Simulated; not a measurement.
**MgO: geometry relaxation (part 1 of 2)**

The run: geometry relaxation of MgO (P3m1, 20 atoms in the cell). Method and program: DFT PBE, scalar-relativistic, plane waves, PAW.

The structure was built on a prototype by a generator; it need not be a known phase. The run did not end well. It belongs to a series of runs on one base structure; here: stacking ABACABABAB.

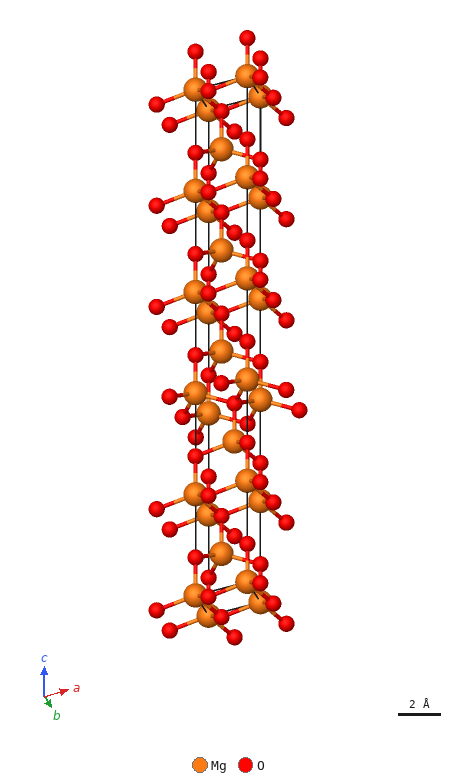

Fig. 1: The starting structure (ball-and-stick view of the cell of the calculation, seen at an oblique angle; bonded neighbours outside the cell are drawn too). Near neighbours in the crystal (not all of them lie inside the picture): Mg has 4 O at 1.92 to 2.02 Å; O has 4 Mg at 1.92 to 2.02 Å.

## Input file
```yaml
crystal:
  lattice:
    - [3.3137906492, 0.0, 0.0]
    - [-1.6568953246, 2.8698268851, 0.0]
    - [0.0, 0.0, 25.6187749603]
  atoms:
    - { symbol: Mg, position: [0.0, 0.0, 0.0] }
    - { symbol: O, position: [0.0, 0.0, 0.075] }
    - { symbol: Mg, position: [0.3333333333, 0.6666666667, 0.1] }
    - { symbol: O, position: [0.3333333333, 0.6666666667, 0.175] }
    - { symbol: Mg, position: [0.0, 0.0, 0.2] }
    - { symbol: O, position: [0.0, 0.0, 0.275] }
    - { symbol: Mg, position: [0.6666666667, 0.3333333333, 0.3] }
    - { symbol: O, position: [0.6666666667, 0.3333333333, 0.375] }
    - { symbol: Mg, position: [0.0, 0.0, 0.4] }
    - { symbol: O, position: [0.0, 0.0, 0.475] }
    - { symbol: Mg, position: [0.3333333333, 0.6666666667, 0.5] }
    - { symbol: O, position: [0.3333333333, 0.6666666667, 0.575] }
    - { symbol: Mg, position: [0.0, 0.0, 0.6] }
    - { symbol: O, position: [0.0, 0.0, 0.675] }
    - { symbol: Mg, position: [0.3333333333, 0.6666666667, 0.7] }
    - { symbol: O, position: [0.3333333333, 0.6666666667, 0.775] }
    - { symbol: Mg, position: [0.0, 0.0, 0.8] }
    - { symbol: O, position: [0.0, 0.0, 0.875] }
    - { symbol: Mg, position: [0.3333333333, 0.6666666667, 0.9] }
    - { symbol: O, position: [0.3333333333, 0.6666666667, 0.975] }
basis:
  ecutwfc: 420
kpoints:
  mp_grid: { grid: [12, 12, 1] }
hamiltonian:
  xc: pbe
scf:
  occupations: { method: gaussian, width: 0.02 }
output:
  forces: true
  stress: true
  eigenvalues: true
  populations: true
relax:
  adjacent_minimum: "off"
  f_tol: 0.01
  max_steps: 45
  cell: { stress_tol: 0.05 }
```

Launch command:
```bash
dft run input.yaml --threads 1 --pin off --max-ram 2560MiB --backend cpu --events-out ev --progress --plain --runs-dir out
```

## Output
```
Engine: dft, x86_64-unknown-linux-gnu
Pseudopotentials: kind: paw
Pseudopotential: Mg, paw, valence charge 10, recommended cutoff 420 eV (normal), Mg.paw
Pseudopotential: O, paw, valence charge 6, recommended cutoff 420 eV (normal), O.paw
Functional definition: PBE
  parameter kappa = 0.804
  parameter beta = 0.06672455060314922
  exchange = pbe_x(kappa = kappa, mu = beta*pi^2/3)
  correlation = pbe_c(beta = beta)
Crystal: 20 atoms, lattice volume = 243.635 Å³
Basis set: ecut = 420 eV, 4813 PW (Γ), exchange–correlation on 48×48×360 points (8 copies of the dense FFT grid, shifted against one another)
Bands: 100, of which v1, the nominal top of the filled ones, is band 80 counted from 1 (79 counted from 0)
Symmetry: 6 space group operations
Space group: P3m1 (ITA 156), of the structure as read, at distance tolerance 6.2e-5 Å
k-points: 19 of 144 (time reversal used)
Non-local potential: Mg, projectors of the file, l = 0: 3, l = 1: 2, l = 2: 1
Non-local potential: O, projectors of the file, l = 0: 2, l = 1: 2, l = 2: 1
PAW form: soft (Blöchl's): semilocal exchange-correlation on the pseudo side does not see the compensation charge
PAW one-centre angular grid: Mg, 110 points (default); XC on 64 Gauss nodes
PAW one-centre angular grid: O, 110 points (default); XC on 64 Gauss nodes
Initial density: superposition of atomic densities (neutral atoms: chi_scale 0, normalization atom), corrected by the library's trained network
Initial wavefunctions: pseudopotential atomic-orbital guess
Functional: x = pbe(κ = 0.804, μ = 0.2195149727645171), c = pbe(β = 0.06672455060314922)
SCF iter   1: F=—  HF=-24939.598692 eV  |F-HF|=—  |Δ(HF+E_count)|=         —  Δρ=1.29e-3  dr2=4.67e-3  ethr=1.77e-3  ⟨swp⟩=6.1  Hψ=7935  notcnv=0  defer=45
preconditioner: auto → Resta (q_TF=auto, 2.544 Å⁻¹)  ε∞=3.3  [insulator: Δε(μ)=3.480 eV  Ē_g=13.903 eV  σ=0.020 eV  W_gap=1.00  n_scr=86 (ndim 8)  ℏωp=21.3 eV  f_vac=0.030  D(μ)=0.00/eV (n_scr^D=0)  ε∞_Penn≈3.3]
SCF iter   2: F=—  HF=-24939.598251 eV  |F-HF|=—  |Δ(HF+E_count)|=   4.40e-4  Δρ=4.91e-4  dr2=6.87e-4  ethr=2.92e-6  ⟨swp⟩=2.1  Hψ=3080  notcnv=0  defer=243
SCF iter   3: F=—  HF=-24939.598234 eV  |F-HF|=—  |Δ(HF+E_count)|=   1.71e-5  Δρ=2.45e-4  dr2=2.09e-4  ethr=4.29e-7  ⟨swp⟩=2.2  Hψ=2374  notcnv=0  defer=243
SCF iter   4: F=—  HF=-24939.598357 eV  |F-HF|=—  |Δ(HF+E_count)|=   1.23e-4  Δρ=6.58e-5  dr2=9.24e-6  ethr=1.30e-7  ⟨swp⟩=2.2  Hψ=2427  notcnv=0  defer=243
SCF iter   5: F=—  HF=-24939.599443 eV  |F-HF|=—  |Δ(HF+E_count)|=   1.09e-3  Δρ=3.48e-5  dr2=2.07e-6  ethr=5.78e-9  ⟨swp⟩=2.0  Hψ=3315  notcnv=0  defer=243
SCF iter   6: F=—  HF=-24939.599442 eV  |F-HF|=—  |Δ(HF+E_count)|=   2.35e-7  Δρ=1.17e-5  dr2=1.98e-7  ethr=1.29e-9  ⟨swp⟩=2.0  Hψ=2412  notcnv=0  defer=243
SCF iter   7: F=-24939.599442 eV  HF=-24939.599442 eV  |F-HF|=1.81e-8  |Δ(HF+E_count)|=   4.67e-8  Δρ=3.46e-6  dr2=2.55e-8  ethr=6.25e-11  ⟨swp⟩=11.1  Hψ=9560  notcnv=0
SCF 1 converged in 7 iterations: F = -24939.599442 eV  dr2 = 2.55e-8
  greatest PAW one-centre occupation: 1.000 electrons in one spin orbital (limit 2), on the Mg atom at site 6 (counted from 0), in its partial waves of l = 0
relax step   1: F+E_penalty+E_count = -24939.59944242 eV  Δ(F+E_penalty+E_count) = +0.000e0 eV  max|allowed force component| = 8.188e-1 eV/Å  Δτ_max = 0.0000 Å  P = +0.964 GPa  Ω = 243.635 Å³  (7 SCF iters, dr2 threshold 1.00e-7 eV, accepted)
Crystal: 20 atoms, lattice volume = 243.982 Å³
Basis set: ecut = 420 eV, 4851 PW (Γ), exchange–correlation on 48×48×360 points (8 copies of the dense FFT grid, shifted against one another)
Initial density: handed on by an earlier stage of this run
Initial wavefunctions: those handed on with the density
iter 1 solved again at ethr=4.72e-6 eV; its pass at ethr=3.10e-3 eV (dr2=7.55e-3 eV) is discarded
SCF iter   1: F=—  HF=-24939.734074 eV  |F-HF|=—  |Δ(HF+E_count)|=         —  Δρ=2.32e-3  dr2=7.42e-3  ethr=4.72e-6  ⟨swp⟩=2.9  Hψ=8008  notcnv=0  defer=2
preconditioner: auto → Resta (q_TF=auto, 2.543 Å⁻¹)  ε∞=3.3  [insulator: Δε(μ)=3.444 eV  Ē_g=13.899 eV  σ=0.020 eV  W_gap=1.00  n_scr=86 (ndim 8)  ℏωp=21.3 eV  f_vac=0.031  D(μ)=0.00/eV (n_scr^D=0)  ε∞_Penn≈3.3]
SCF iter   2: F=—  HF=-24939.732790 eV  |F-HF|=—  |Δ(HF+E_count)|=   1.28e-3  Δρ=1.20e-3  dr2=2.08e-3  ethr=4.63e-6  ⟨swp⟩=2.3  Hψ=2824  notcnv=0
SCF iter   3: F=—  HF=-24939.732628 eV  |F-HF|=—  |Δ(HF+E_count)|=   1.62e-4  Δρ=4.61e-4  dr2=3.98e-4  ethr=1.30e-6  ⟨swp⟩=2.0  Hψ=2834  notcnv=0
SCF iter   4: F=—  HF=-24939.733642 eV  |F-HF|=—  |Δ(HF+E_count)|=   1.01e-3  Δρ=9.35e-5  dr2=1.68e-5  ethr=2.49e-7  ⟨swp⟩=2.0  Hψ=2615  notcnv=0
SCF iter   5: F=—  HF=-24939.733648 eV  |F-HF|=—  |Δ(HF+E_count)|=   6.09e-6  Δρ=4.47e-5  dr2=3.75e-6  ethr=1.05e-8  ⟨swp⟩=2.0  Hψ=2613  notcnv=0
SCF iter   6: F=-24939.733648 eV  HF=-24939.733648 eV  |F-HF|=1.13e-8  |Δ(HF+E_count)|=   3.57e-7  Δρ=1.36e-5  dr2=3.50e-7  ethr=1.25e-9  ⟨swp⟩=6.8  Hψ=7517  notcnv=0
SCF 2 converged in 6 iterations: F = -24939.733648 eV  dr2 = 3.50e-7
  greatest PAW one-centre occupation: 1.000 electrons in one spin orbital (limit 2), on the Mg atom at site 2 (counted from 0), in its partial waves of l = 0
relax step   2: F+E_penalty+E_count = -24939.73364767 eV  Δ(F+E_penalty+E_count) = -1.342e-1 eV  max|allowed force component| = 5.662e-1 eV/Å  Δτ_max = 0.0196 Å  P = +0.549 GPa  Ω = 243.982 Å³  energy of the carried Pulay correction = -1.014e-3 eV  (6 SCF iters, dr2 threshold 2.00e-6 eV, accepted)
Crystal: 20 atoms, lattice volume = 243.907 Å³
iter 1 solved again at ethr=9.20e-6 eV; its pass at ethr=3.10e-3 eV (dr2=1.47e-2 eV) is discarded
SCF iter   1: F=—  HF=-24939.859990 eV  |F-HF|=—  |Δ(HF+E_count)|=         —  Δρ=2.67e-3  dr2=1.45e-2  ethr=9.20e-6  ⟨swp⟩=2.6  Hψ=9628  notcnv=0
preconditioner: auto → Resta (q_TF=auto, 2.543 Å⁻¹)  ε∞=3.3  [insulator: Δε(μ)=3.434 eV  Ē_g=13.910 eV  σ=0.020 eV  W_gap=1.00  n_scr=86 (ndim 8)  ℏωp=21.3 eV  f_vac=0.030  D(μ)=0.00/eV (n_scr^D=0)  ε∞_Penn≈3.3]
SCF iter   2: F=—  HF=-24939.855427 eV  |F-HF|=—  |Δ(HF+E_count)|=   4.56e-3  Δρ=1.45e-3  dr2=4.62e-3  ethr=9.09e-6  ⟨swp⟩=2.0  Hψ=2169  notcnv=0
SCF iter   3: F=—  HF=-24939.853823 eV  |F-HF|=—  |Δ(HF+E_count)|=   1.60e-3  Δρ=2.60e-4  dr2=9.83e-5  ethr=2.89e-6  ⟨swp⟩=2.0  Hψ=3429  notcnv=0
SCF iter   4: F=—  HF=-24939.854900 eV  |F-HF|=—  |Δ(HF+E_count)|=   1.08e-3  Δρ=1.28e-4  dr2=2.72e-5  ethr=6.15e-8  ⟨swp⟩=2.0  Hψ=3221  notcnv=0
SCF iter   5: F=-24939.854899 eV  HF=-24939.854898 eV  |F-HF|=1.64e-7  |Δ(HF+E_count)|=   1.39e-6  Δρ=2.15e-5  dr2=1.08e-6  ethr=1.25e-9  ⟨swp⟩=4.4  Hψ=7828  notcnv=0
SCF 3 converged in 5 iterations: F = -24939.854899 eV  dr2 = 1.08e-6
  greatest PAW one-centre occupation: 1.000 electrons in one spin orbital (limit 2), on the Mg atom at site 16 (counted from 0), in its partial waves of l = 0
relax step   3: F+E_penalty+E_count = -24939.85489866 eV  Δ(F+E_penalty+E_count) = -1.213e-1 eV  max|allowed force component| = 1.703e-1 eV/Å  Δτ_max = 0.0172 Å  P = +0.320 GPa  Ω = 243.907 Å³  energy of the carried Pulay correction = -7.951e-4 eV  (5 SCF iters, dr2 threshold 2.00e-6 eV, accepted)
Crystal: 20 atoms, lattice volume = 246.989 Å³
Basis set: ecut = 420 eV, 4899 PW (Γ), exchange–correlation on 48×48×360 points (8 copies of the dense FFT grid, shifted against one another)
iter 1 solved again at ethr=1.80e-5 eV; its pass at ethr=3.10e-3 eV (dr2=2.88e-2 eV) is discarded
SCF iter   1: F=—  HF=-24939.844783 eV  |F-HF|=—  |Δ(HF+E_count)|=         —  Δρ=4.54e-3  dr2=2.87e-2  ethr=1.80e-5  ⟨swp⟩=3.1  Hψ=8635  notcnv=0  defer=3
preconditioner: auto → Resta (q_TF=auto, 2.538 Å⁻¹)  ε∞=3.3  [insulator: Δε(μ)=3.305 eV  Ē_g=13.824 eV  σ=0.020 eV  W_gap=1.00  n_scr=86 (ndim 8)  ℏωp=21.1 eV  f_vac=0.038  D(μ)=0.00/eV (n_scr^D=0)  ε∞_Penn≈3.3]
SCF iter   2: F=—  HF=-24939.842582 eV  |F-HF|=—  |Δ(HF+E_count)|=   2.20e-3  Δρ=2.39e-3  dr2=7.78e-3  ethr=1.79e-5  ⟨swp⟩=2.8  Hψ=3414  notcnv=0
SCF iter   3: F=—  HF=-24939.843513 eV  |F-HF|=—  |Δ(HF+E_count)|=   9.31e-4  Δρ=9.68e-4  dr2=1.87e-3  ethr=4.86e-6  ⟨swp⟩=2.0  Hψ=3610  notcnv=0
SCF iter   4: F=—  HF=-24939.843369 eV  |F-HF|=—  |Δ(HF+E_count)|=   1.44e-4  Δρ=1.73e-4  dr2=5.00e-5  ethr=1.17e-6  ⟨swp⟩=2.0  Hψ=2526  notcnv=0
SCF iter   5: F=—  HF=-24939.844277 eV  |F-HF|=—  |Δ(HF+E_count)|=   9.08e-4  Δρ=4.64e-5  dr2=4.37e-6  ethr=3.13e-8  ⟨swp⟩=2.0  Hψ=3230  notcnv=0
SCF iter   6: F=—  HF=-24939.844280 eV  |F-HF|=—  |Δ(HF+E_count)|=   2.87e-6  Δρ=3.04e-5  dr2=1.86e-6  ethr=1.13e-9  ⟨swp⟩=7.2  Hψ=7716  notcnv=0
SCF iter   7: F=-24939.844280 eV  HF=-24939.844280 eV  |F-HF|=7.73e-8  |Δ(HF+E_count)|=   3.74e-8  Δρ=6.73e-6  dr2=9.68e-8  ethr=1.13e-9  ⟨swp⟩=5.0  Hψ=6857  notcnv=0
SCF 4 converged in 7 iterations: F = -24939.844280 eV  dr2 = 9.68e-8
relax step   4: F+E_penalty+E_count = -24939.84428032 eV  Δ(F+E_penalty+E_count) = +1.062e-2 eV  max|allowed force component| = 1.875e-1 eV/Å  Δτ_max = 0.0303 Å  P = -1.401 GPa  Ω = 246.989 Å³  energy of the carried Pulay correction = -9.719e-3 eV  (7 SCF iters, dr2 threshold 1.81e-6 eV, rejected (line search))
Crystal: 20 atoms, lattice volume = 244.204 Å³
iter 1 solved again at ethr=6.28e-6 eV; its pass at ethr=3.10e-3 eV (dr2=1.00e-2 eV) is discarded
```

The PBE cell relaxation behind this (20 atoms in its input) was stopped at its time limit after 10 min of wall time on one thread of AMD EPYC (Zen 3), with a peak memory of 0.66 GiB. The host was shared, and the program was a development build.
